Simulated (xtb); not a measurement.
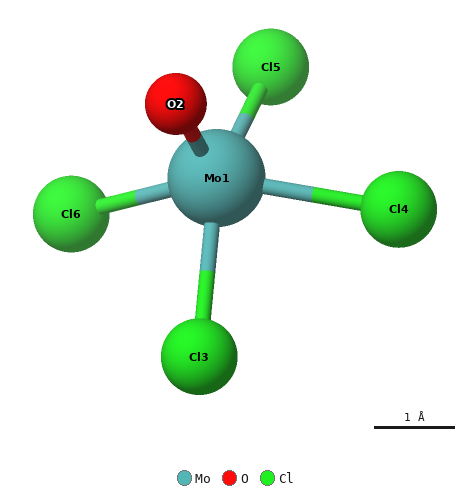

The input geometry (ball-and-stick view, seen at a tilt; atoms are numbered from 1 in the order of the input). Sticks mark near contacts.

# MoCl4O (charge −1): calculation of the molecule and its ions

The run: calculation of the molecule and its ions of MoCl4O, charge −1, multiplicity 2, SMILES [O]=[Mo-]([Cl])([Cl])([Cl])[Cl]. Method and program: GFN2-xTB (xtb 6.7.1).

The geometry was optimised with GFN2-xTB.

**Input (input.xyz)**
```
6

Mo    -0.00012000    -0.00072000     0.22463000
O      0.00058000    -0.00667000     1.86676000
Cl     2.23061000     0.01404000    -0.52394000
Cl    -0.01301000     2.23299000    -0.51422000
Cl    -2.23024000    -0.01048000    -0.52302000
Cl     0.01218000    -2.22916000    -0.53021000
```

Run as:
```bash
xtb --acc 30 --gfn2 -c -1 --uhf 1 --vipea --parallel 1 -- input.xyz | tee run.log
```

**The program's output**
```
* xtb version 6.7.1
   ID    Z sym.   atoms
    1   42 Mo     1
    2    8 O      2
    3   17 Cl     3-6

           -------------------------------------------------
          |                Calculation Setup                |
           -------------------------------------------------

          program call               : xtb --acc 30 --gfn2 -c -1 --uhf 1 --vipea --parallel 1 -- input.xyz
          coordinate file            : input.xyz
          omp threads                :                     1

           -------------------------------------------------
          |                 G F N 2 - x T B                 |
           -------------------------------------------------

      * Hamiltonian:
        H0-scaling (s, p, d)           1.850000    2.230000    2.230000
        zeta-weighting                 0.500000
      * Dispersion:
        s8                             2.700000
        a1                             0.520000
        a2                             5.000000
        s9                             5.000000
      * Repulsion:
        kExp                           1.500000    1.000000
        rExp                           1.000000
      * Coulomb:
        alpha                          2.000000
        third order                    shell-resolved
        anisotropic                    true
        a3                             3.000000
        a5                             4.000000
        cn-shift                       1.200000
        cn-exp                         4.000000
        max-rad                        5.000000

          ...................................................
          :                      SETUP                      :
          :.................................................:
          :  # basis functions                  54          :
          :  # atomic orbitals                  49          :
          :  # shells                           17          :
          :  # electrons                        41          :
          :  max. iterations                   250          :
          :  Hamiltonian                  GFN2-xTB          :
          :  restarted?                      false          :
          :  GBSA solvation                  false          :
          :  PC potential                    false          :
          :  electronic temp.          300.0000000     K    :
          :  accuracy                   30.0000000          :
          :  -> integral cutoff          0.2000000E+02      :
          :  -> integral neglect         0.3000000E-06      :
          :  -> SCF convergence          0.3000000E-04 Eh   :
          :  -> wf. convergence          0.3000000E-02 e    :
          :  Broyden damping             0.4000000          :
          :  net charge                         -1          :
          :  unpaired electrons                  1          :
          ...................................................

 iter      E             dE          RMSdq      gap      omega  full diag
   1    -24.5716516 -0.245717E+02  0.125E+01    2.95       0.0  T
   2    -24.5255534  0.460982E-01  0.233E+01    2.06       1.0  T
   3    -24.7708978 -0.245344E+00  0.911E+00    2.02       1.0  T
   4    -24.8254365 -0.545387E-01  0.455E+00    2.27       1.0  T
   5    -24.8336514 -0.821487E-02  0.283E+00    2.18       1.0  T
   6    -24.8372273 -0.357595E-02  0.435E-01    2.23       1.0  T
   7    -24.8366323  0.595071E-03  0.101E+00    2.25       1.0  T
   8    -24.8374019 -0.769657E-03  0.224E-01    2.22       1.0  T
   9    -24.8374441 -0.421576E-04  0.360E-02    2.23       1.1  T
  10    -24.8374454 -0.136926E-05  0.252E-02    2.23       1.6  T
  11    -24.8374454 -0.244129E-08  0.209E-02    2.23       2.0  T

   *** convergence criteria satisfied after 11 iterations ***

         #    Occupation            Energy/Eh            Energy/eV
      -------------------------------------------------------------
         1        2.0000           -0.9485943             -25.8126
       ...           ...                  ...                  ...
        15        2.0000           -0.3064599              -8.3392
        16        2.0000           -0.3064170              -8.3380
        17        2.0000           -0.3015236              -8.2049
        18        2.0000           -0.2981945              -8.1143
        19        2.0000           -0.2981796              -8.1139
        20        2.0000           -0.2936405              -7.9904
        21        1.0000           -0.2171406              -5.9087 (HOMO)
        22                         -0.1352877              -3.6814 (LUMO)
        23                         -0.1352044              -3.6791
        24                         -0.1197057              -3.2574
        25                         -0.0629162              -1.7120
        26                          0.1369840               3.7275
       ...                                ...                  ...
        49                          0.8443756              22.9766
      -------------------------------------------------------------
                  HL-Gap            0.0818529 Eh            2.2273 eV
             Fermi-level           -0.2158024 Eh           -5.8723 eV

 SCC (total)                   0 d,  0 h,  0 min,  0.028 sec
 SCC setup                      ...        0 min,  0.000 sec (  1.547%)
 Dispersion                     ...        0 min,  0.000 sec (  1.188%)
 classical contributions        ...        0 min,  0.000 sec (  0.101%)
 integral evaluation            ...        0 min,  0.005 sec ( 18.325%)
 iterations                     ...        0 min,  0.013 sec ( 45.936%)
 molecular gradient             ...        0 min,  0.009 sec ( 31.084%)
 printout                       ...        0 min,  0.000 sec (  1.678%)

         :::::::::::::::::::::::::::::::::::::::::::::::::::::
         ::                     SUMMARY                     ::
         :::::::::::::::::::::::::::::::::::::::::::::::::::::
         :: total energy             -24.807511064954 Eh    ::
         :: gradient norm              0.000128923236 Eh/a0 ::
         :: HOMO-LUMO gap              2.227329419235 eV    ::
         ::.................................................::
         :: SCC energy               -24.837438161515 Eh    ::
         :: -> isotropic ES            0.176016953892 Eh    ::
         :: -> anisotropic ES         -0.010457068147 Eh    ::
         :: -> anisotropic XC         -0.008295435721 Eh    ::
         :: -> dispersion             -0.009801706062 Eh    ::
         :: repulsion energy           0.029927096561 Eh    ::
         :: add. restraining           0.000000000000 Eh    ::
         :: total charge              -1.000000000000 e     ::
         :::::::::::::::::::::::::::::::::::::::::::::::::::::

           -------------------------------------------------
          |        vertical delta SCC IP calculation        |
           -------------------------------------------------

 iter      E             dE          RMSdq      gap      omega  full diag
   1    -24.4694212 -0.244694E+02  0.653E+00    2.08       0.0  T
   2    -24.3866892  0.827320E-01  0.112E+01    1.09       1.0  T
   3    -24.5257553 -0.139066E+00  0.159E+00    1.62       1.0  T
   4    -24.5259180 -0.162749E-03  0.105E+00    1.59       1.0  T
   5    -24.5276012 -0.168320E-02  0.760E-01    1.71       1.0  T
   6    -24.5283813 -0.780114E-03  0.640E-01    1.69       1.0  T
   7    -24.5285310 -0.149644E-03  0.710E-01    1.67       1.0  T
   8    -24.5287433 -0.212383E-03  0.455E-02    1.69       1.0  T
   9    -24.5287454 -0.205785E-05  0.294E-02    1.70       1.4  T
  10    -24.5287466 -0.120248E-05  0.782E-03    1.70       5.2  T
     SCC iter.                  ...        0 min,  0.010 sec
     gradient                   ...        0 min,  0.009 sec
------------------------------------------------------------------------
empirical IP shift (eV):    4.8455
delta SCC IP (eV):    3.5546
------------------------------------------------------------------------
           -------------------------------------------------
          |        vertical delta SCC EA calculation        |
           -------------------------------------------------

 iter      E             dE          RMSdq      gap      omega  full diag
   1    -24.8101772 -0.248102E+02  0.106E+01    2.28       0.0  T
   2    -24.8994520 -0.892748E-01  0.510E+00    1.87       1.0  T
   3    -24.9439192 -0.444672E-01  0.448E+00    2.15       1.0  T
   4    -24.9506392 -0.671998E-02  0.226E+00    2.09       1.0  T
   5    -24.9566873 -0.604804E-02  0.161E+00    2.10       1.0  T
   6    -24.9577598 -0.107256E-02  0.124E+00    2.05       1.0  T
   7    -24.9587104 -0.950542E-03  0.216E-01    2.11       1.0  T
   8    -24.9588218 -0.111474E-03  0.684E-02    2.09       1.0  T
   9    -24.9588226 -0.750989E-06  0.619E-02    2.09       1.0  T
  10    -24.9588260 -0.337295E-05  0.159E-02    2.09       2.6  T
  11    -24.9588262 -0.247627E-06  0.689E-03    2.09       5.9  T
     SCC iter.                  ...        0 min,  0.011 sec
     gradient                   ...        0 min,  0.009 sec
------------------------------------------------------------------------
empirical EA shift (eV):    4.8455
delta SCC EA (eV):   -1.5426
------------------------------------------------------------------------
           -------------------------------------------------
          |                Property Printout                |
           -------------------------------------------------

    * Orbital Energies and Occupations

         #    Occupation            Energy/Eh            Energy/eV
      -------------------------------------------------------------
         1        2.0000           -0.7822298             -21.2856
       ...           ...                  ...                  ...
         9        2.0000           -0.1729178              -4.7053
        10        2.0000           -0.1581901              -4.3046
        11        2.0000           -0.1581789              -4.3043
        12        2.0000           -0.1552937              -4.2258
        13        2.0000           -0.1535009              -4.1770
        14        2.0000           -0.1477164              -4.0196
        15        2.0000           -0.1401279              -3.8131
        16        2.0000           -0.1400930              -3.8121
        17        2.0000           -0.1366685              -3.7189
        18        2.0000           -0.1313373              -3.5739
        19        2.0000           -0.1313225              -3.5735
        20        2.0000           -0.1286646              -3.5011
        21        2.0000           -0.0227287              -0.6185 (HOMO)
        22                          0.0541318               1.4730 (LUMO)
        23                          0.0542194               1.4754
        24                          0.0602808               1.6403
        25                          0.1248248               3.3967
        26                          0.3159579               8.5977
        27                          0.3370113               9.1705
        28                          0.3370701               9.1721
        29                          0.3371065               9.1731
        30                          0.3371300               9.1738
        31                          0.3371495               9.1743
        32                          0.3372078               9.1759
       ...                                ...                  ...
        49                          1.0541286              28.6843
      -------------------------------------------------------------
                  HL-Gap            0.0768605 Eh            2.0915 eV
             Fermi-level            0.0157016 Eh            0.4273 eV

     #   Z          covCN         q      C6AA      α(0)
     1  42 Mo       4.123     0.672   353.435    38.667
     2   8 O        0.804    -0.551    24.983     6.700
     3  17 Cl       0.867    -0.530   116.813    16.534
     4  17 Cl       0.867    -0.530   116.814    16.535
     5  17 Cl       0.868    -0.530   116.802    16.534
     6  17 Cl       0.868    -0.530   116.814    16.535

 Mol. C6AA /au·bohr⁶  :       4446.771530
 Mol. C8AA /au·bohr⁸  :     250660.823872
 Mol. α(0) /au        :        111.503845

Wiberg/Mayer (AO) data.
largest (>0.10) Wiberg bond orders for each atom

 ---------------------------------------------------------------------------
     #   Z sym  total        # sym  WBO       # sym  WBO       # sym  WBO
 ---------------------------------------------------------------------------
     1  42 Mo   5.154 --     2 O    2.146     5 Cl   0.753     3 Cl   0.752
                             4 Cl   0.752     6 Cl   0.752
     2   8 O    2.309 --     1 Mo   2.146
     3  17 Cl   0.853 --     1 Mo   0.752
     4  17 Cl   0.853 --     1 Mo   0.752
     5  17 Cl   0.854 --     1 Mo   0.753
     6  17 Cl   0.853 --     1 Mo   0.752
 ---------------------------------------------------------------------------

Topologies differ in total number of bonds
Writing topology from bond orders to xtbtopo.mol

molecular dipole:
                 x           y           z       tot (Debye)
 q only:       -0.002      -0.001       0.435
   full:       -0.001      -0.002       0.515       1.310
molecular quadrupole (traceless):
                xx          xy          yy          xz          yz          zz
 q only:       -5.004       0.004      -5.030       0.004      -0.054      10.033
  q+dip:       -8.598       0.004      -8.632       0.006      -0.093      17.231
   full:       -8.686       0.004      -8.720       0.007      -0.094      17.406

           -------------------------------------------------
          | TOTAL ENERGY              -24.928891832492 Eh   |
          | GRADIENT NORM               0.037379879143 Eh/α |
          | HOMO-LUMO GAP               2.091480165209 eV   |
           -------------------------------------------------

------------------------------------------------------------------------
------------------------------------------------------------------------
 total:
 *  cpu-time:     0 d,  0 h,  0 min,  0.103 sec
 * ratio c/w:     0.965 speedup
 SCF:
 *  cpu-time:     0 d,  0 h,  0 min,  0.076 sec
 * ratio c/w:     0.987 speedup
```

**Standard error**
```
normal termination of xtb
```

**Key numbers**

- outcome: converged
- electrons treated: 41
- total energy: −24.807511 hartree
- dispersion energy: −0.009802 hartree
- basis functions: 54
- hardware: 1 thread of AMD EPYC (Zen 3), 189 GiB of memory available, shared host
- peak memory: 0.073 GiB

**Notes**

Settings chosen away from the usual ones: method = gfn2-xtb; task = vipea; x = {"accuracy": 30}; geo = {"prev": "A"}. These settings are looser than, or depart from, a standard set-up, so the numbers are not reference values for this system. The record of the run, not the program, notes: no spin polarisation: high-spin states lie too high.
